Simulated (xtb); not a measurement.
**C4H9GeN (charge +1): energy and gradient calculation**

The run: energy and gradient calculation of C4H9GeN, charge +1, multiplicity 2. Method and program: GFN1-xTB (xtb 6.7.1).

The geometry is that of the parent species in another charge or spin state. The geometry comes from this level: GFN2-xTB.

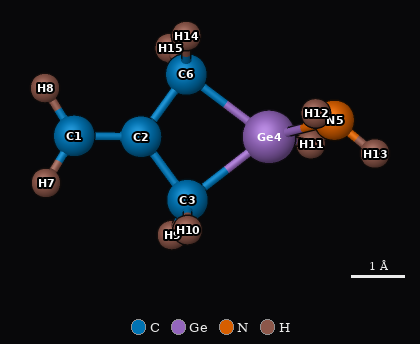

Figure 1. The input geometry (ball-and-stick view, seen on its broad side; atoms are numbered from 1 in the order of the input). Sticks mark near contacts. Bond lengths as drawn: C–C 1.32 to 1.51 Å, C–Ge 2.00 to 2.02 Å, C–H 1.08 to 1.09 Å, Ge–H 1.52 Å, Ge–N 1.82 Å and H–N 1.01 Å.

## Input (struc.xyz)
```
15

C     -1.16798000    -1.38979000     1.61152000
C     -0.50401000    -0.79445000     0.63995000
C      0.98793000    -0.55121000     0.58371000
Ge     0.72221000     0.45288000    -1.14460000
N      0.84759000     2.27099000    -1.20593000
C     -1.08864000    -0.20725000    -0.62697000
H     -0.66982000    -1.77716000     2.48537000
H     -2.23746000    -1.51774000     1.57172000
H      1.55027000    -1.48235000     0.53508000
H      1.35300000     0.00566000     1.44704000
H      1.41465000    -0.00924000    -2.41441000
H      0.42409000     2.76191000    -0.43148000
H      1.76449000     2.66238000    -1.36878000
H     -1.85064000     0.54590000    -0.42648000
H     -1.54568000    -0.97054000    -1.25573000
```

## File xcontrol
```
$chrg 1
$spin 1
$end
```

Machine: 1 thread of Arm Neoverse N1, 98 GiB of memory available, shared host.

Launched with:
```bash
xtb struc.xyz --grad --json --gfn1 --input xcontrol > run.log
```

## The program's output
```
* xtb version 6.7.1
   ID    Z sym.   atoms
    1    6 C      1-3, 6
    2   32 Ge     4
    3    7 N      5
    4    1 H      7-15

           -------------------------------------------------
          |                Calculation Setup                |
           -------------------------------------------------

          program call               : xtb struc.xyz --grad --json --gfn1 --input xcontrol
          coordinate file            : struc.xyz
          omp threads                :                     1

molecular fragmentation (1/2 indicates fragments):
111111111121111
# atoms in fragment 1/2:    14     1
 fragment masses (1/2) :      142.74        1.01
CMA distance (Bohr)    :   4.218
constraining FC (au)   :  0.0500
########################################################################
[WARNING] Please study the warnings concerning your input carefully
-1- prog_main_parseArguments: The use of '--gfn1' is discouraged, please use '--gfn 1' next time
########################################################################

           -------------------------------------------------
          |                 G F N 1 - x T B                 |
           -------------------------------------------------

      * Hamiltonian:
        H0-scaling (s, p, d)           1.850000    2.250000    2.000000
        zeta-weighting                 0.000000
      * Dispersion:
        s8                             2.400000
        a1                             0.630000
        a2                             5.000000
        s9                             0.000000
      * Repulsion:
        kExp                           1.500000
        rExp                           1.000000
      * Coulomb:
        alpha                          2.000000
        third order                    atomic
        anisotropic                    false
      * Halogen bond correction:
        rad-scale                      1.300000
        damping                        0.440000

          ...................................................
          :                      SETUP                      :
          :.................................................:
          :  # basis functions                  48          :
          :  # atomic orbitals                  47          :
          :  # shells                           31          :
          :  # electrons                        33          :
          :  # halogen bonds                     0          :
          :  max. iterations                   250          :
          :  Hamiltonian                  GFN1-xTB          :
          :  restarted?                      false          :
          :  GBSA solvation                  false          :
          :  PC potential                    false          :
          :  electronic temp.          300.0000000     K    :
          :  accuracy                    1.0000000          :
          :  -> integral cutoff          0.2500000E+02      :
          :  -> integral neglect         0.1000000E-07      :
          :  -> SCF convergence          0.1000000E-05 Eh   :
          :  -> wf. convergence          0.2000000E-04 e    :
          :  Broyden damping             0.4000000          :
          :  net charge                          1          :
          :  unpaired electrons                  1          :
          ...................................................

 iter      E             dE          RMSdq      gap      omega  full diag
   1    -17.7513392 -0.177513E+02  0.755E+00    4.60       0.0  T
   2    -17.6970012  0.543380E-01  0.475E+00    5.00       1.0  T
   3    -17.5905571  0.106444E+00  0.381E+00    2.00       1.0  T
   4    -17.7912122 -0.200655E+00  0.185E+00    4.15       1.0  T
   5    -17.8365303 -0.453181E-01  0.106E+00    4.41       1.0  T
   6    -17.7515183  0.850120E-01  0.162E+00    5.19       1.0  T
   7    -17.8430262 -0.915079E-01  0.569E-01    4.81       1.0  T
   8    -17.8468670 -0.384075E-02  0.434E-01    4.98       1.0  T
   9    -17.8503881 -0.352112E-02  0.612E-02    5.16       1.0  T
  10    -17.8503526  0.354551E-04  0.825E-02    5.14       1.0  T
  11    -17.8504758 -0.123190E-03  0.178E-02    5.15       1.4  T
  12    -17.8503856  0.902546E-04  0.583E-02    5.16       1.0  T
  13    -17.8504818 -0.961959E-04  0.575E-03    5.15       4.5  T
  14    -17.8504819 -0.123712E-06  0.415E-03    5.15       6.2  T
  15    -17.8504822 -0.369587E-06  0.191E-03    5.15      13.5  T
  16    -17.8504823 -0.921033E-07  0.658E-05    5.15     392.5  T
  17    -17.8504823  0.510276E-09  0.160E-04    5.15     161.6  T

   *** convergence criteria satisfied after 17 iterations ***

         #    Occupation            Energy/Eh            Energy/eV
      -------------------------------------------------------------
         1        2.0000           -0.9389647             -25.5505
       ...           ...                  ...                  ...
        11        2.0000           -0.7020005             -19.1024
        12        2.0000           -0.6693563             -18.2141
        13        2.0000           -0.6491651             -17.6647
        14        2.0000           -0.6382164             -17.3668
        15        2.0000           -0.6228848             -16.9496
        16        1.8655           -0.6078499             -16.5404
        17        1.1345           -0.6043117             -16.4442 (HOMO)
        18                         -0.4148876             -11.2897 (LUMO)
        19                         -0.3903959             -10.6232
        20                         -0.3847714             -10.4702
        21                         -0.3581342              -9.7453
        22                         -0.3495614              -9.5120
       ...                                ...                  ...
        47                          0.4392730              11.9532
      -------------------------------------------------------------
                  HL-Gap            0.1894241 Eh            5.1545 eV
             Fermi-level           -0.5578402 Eh          -15.1796 eV

 SCC (total)                   0 d,  0 h,  0 min,  0.023 sec
 SCC setup                      ...        0 min,  0.000 sec (  0.662%)
 Dispersion                     ...        0 min,  0.000 sec (  0.258%)
 classical contributions        ...        0 min,  0.000 sec (  0.070%)
 integral evaluation            ...        0 min,  0.004 sec ( 18.514%)
 iterations                     ...        0 min,  0.009 sec ( 40.765%)
 molecular gradient             ...        0 min,  0.009 sec ( 38.692%)
 printout                       ...        0 min,  0.000 sec (  0.960%)

         :::::::::::::::::::::::::::::::::::::::::::::::::::::
         ::                     SUMMARY                     ::
         :::::::::::::::::::::::::::::::::::::::::::::::::::::
         :: total energy             -17.611941214199 Eh    ::
         :: gradient norm              0.041964701345 Eh/a0 ::
         :: HOMO-LUMO gap              5.154492165740 eV    ::
         ::.................................................::
         :: SCC energy               -17.850482335937 Eh    ::
         :: -> electrostatic           0.112066048214 Eh    ::
         :: repulsion energy           0.244288352098 Eh    ::
         :: dispersion energy         -0.005747230360 Eh    ::
         :: halogen bond corr.         0.000000000000 Eh    ::
         :: add. restraining           0.000000000000 Eh    ::
         :: total charge               1.000000000000 e     ::
         :::::::::::::::::::::::::::::::::::::::::::::::::::::

           -------------------------------------------------
          |                Property Printout                |
           -------------------------------------------------

    * Orbital Energies and Occupations

         #    Occupation            Energy/Eh            Energy/eV
      -------------------------------------------------------------
         1        2.0000           -0.9389647             -25.5505
       ...           ...                  ...                  ...
         5        2.0000           -0.7853126             -21.3694
         6        2.0000           -0.7563906             -20.5824
         7        2.0000           -0.7406245             -20.1534
         8        2.0000           -0.7302361             -19.8707
         9        2.0000           -0.7130831             -19.4040
        10        2.0000           -0.7076531             -19.2562
        11        2.0000           -0.7020005             -19.1024
        12        2.0000           -0.6693563             -18.2141
        13        2.0000           -0.6491651             -17.6647
        14        2.0000           -0.6382164             -17.3668
        15        2.0000           -0.6228848             -16.9496
        16        1.8655           -0.6078499             -16.5404
        17        1.1345           -0.6043117             -16.4442 (HOMO)
        18                         -0.4148876             -11.2897 (LUMO)
        19                         -0.3903959             -10.6232
        20                         -0.3847714             -10.4702
        21                         -0.3581342              -9.7453
        22                         -0.3495614              -9.5120
        23                         -0.3345592              -9.1038
        24                         -0.3062484              -8.3334
        25                         -0.2912098              -7.9242
        26                         -0.2681339              -7.2963
        27                         -0.2641921              -7.1890
        28                         -0.2425978              -6.6014
       ...                                ...                  ...
        47                          0.4392730              11.9532
      -------------------------------------------------------------
                  HL-Gap            0.1894241 Eh            5.1545 eV
             Fermi-level           -0.5578402 Eh          -15.1796 eV

  Mulliken/CM5 charges         n(s)   n(p)   n(d)
     1     -0.03466 -0.13516   1.062  2.973  0.000
     2      0.03118  0.01306   1.100  2.869  0.000
     3     -0.05600 -0.14358   1.100  2.956  0.000
     4      0.45091  0.40466   1.442  1.681  0.426
     5     -0.39379 -0.83050   1.521  3.872  0.000
     6     -0.09112 -0.17798   1.088  3.003  0.000
     7      0.07756  0.13159   0.922  0.000  0.000
     8      0.08070  0.13474   0.919  0.000  0.000
     9      0.11022  0.16568   0.890  0.000  0.000
    10      0.09637  0.15181   0.904  0.000  0.000
    11      0.01974  0.08530   0.980  0.000  0.000
    12      0.24613  0.43642   0.754  0.000  0.000
    13      0.25817  0.44784   0.742  0.000  0.000
    14      0.10240  0.15840   0.898  0.000  0.000
    15      0.10218  0.15771   0.898  0.000  0.000

Wiberg/Mayer (AO) data.
largest (>0.10) Wiberg bond orders for each atom

 ---------------------------------------------------------------------------
     #   Z sym  total        # sym  WBO       # sym  WBO       # sym  WBO
 ---------------------------------------------------------------------------
     1   6      3.871 --     2      1.831     7      0.966     8      0.963
     2   6      3.898 --     1      1.831     3      1.010     6      0.995
     3   6      3.820 --     2      1.010    10      0.928     9      0.916
                             4      0.723
     4  32      3.834 --     5      1.153    11      0.860     6      0.830
                             3      0.723
     5   7      3.232 --     4      1.153    12      0.905    13      0.898
                             6      0.111
     6   6      3.909 --     2      0.995    15      0.918    14      0.911
                             4      0.830     5      0.111
     7   1      0.995 --     1      0.966
     8   1      0.994 --     1      0.963
     9   1      0.982 --     3      0.916
    10   1      0.988 --     3      0.928
    11   1      0.998 --     4      0.860
    12   1      0.940 --     5      0.905
    13   1      0.933 --     5      0.898
    14   1      0.983 --     6      0.911
    15   1      0.982 --     6      0.918
 ---------------------------------------------------------------------------

Topologies differ in total number of bonds
Writing topology from bond orders to xtbtopo.mol

 dipole moment from electron density (au)
     X       Y       Z
   0.8863   0.7587  -0.0488  total (Debye):    2.968

           -------------------------------------------------
          | TOTAL ENERGY              -17.611941214199 Eh   |
          | GRADIENT NORM               0.041964701345 Eh/α |
          | HOMO-LUMO GAP               5.154492165740 eV   |
           -------------------------------------------------

------------------------------------------------------------------------
------------------------------------------------------------------------
 total:
 *  cpu-time:     0 d,  0 h,  0 min,  0.033 sec
 * ratio c/w:     0.997 speedup
 SCF:
 *  cpu-time:     0 d,  0 h,  0 min,  0.023 sec
 * ratio c/w:     0.997 speedup
```

## Standard error
```
normal termination of xtb
```

## Key numbers

```json
{"quantity": "outcome", "value": "converged"}
{"quantity": "electrons treated", "value": "33"}
{"quantity": "total energy", "value": "−17.611941 hartree"}
{"quantity": "dispersion energy", "value": "−0.005747 hartree"}
{"quantity": "basis functions", "value": "48"}
{"quantity": "largest force", "value": "1.274 eV/Å"}
{"quantity": "peak memory", "value": "0.07 GiB"}
```
